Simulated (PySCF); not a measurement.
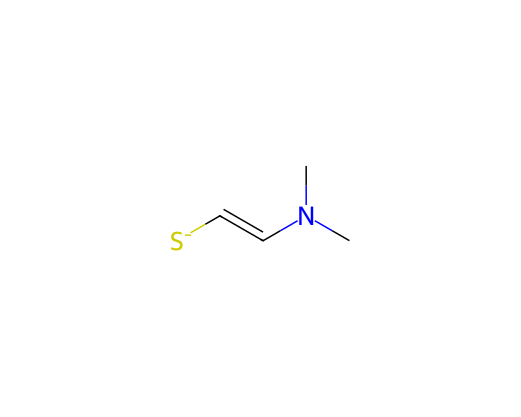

State: charge −1, singlet. Computed geometry: GFN2-xTB optimisation. No frequency run is at hand to confirm it as a minimum. Properties computed with PBE0/def2-SVPD, gas phase (PySCF 2.14.0).

What does the calculation give?

The species is C₄H₈NS⁻ (`CN(C)/C=C/[S-]`).
- mean static polarisability: 107.6 bohr³

Cost: the TDDFT PBE0/def2-SVPD run behind this (14 atoms in its input) took 59 s of wall time on one thread of AMD EPYC 7571, with a peak memory of 0.75 GiB. The host was shared with other jobs.
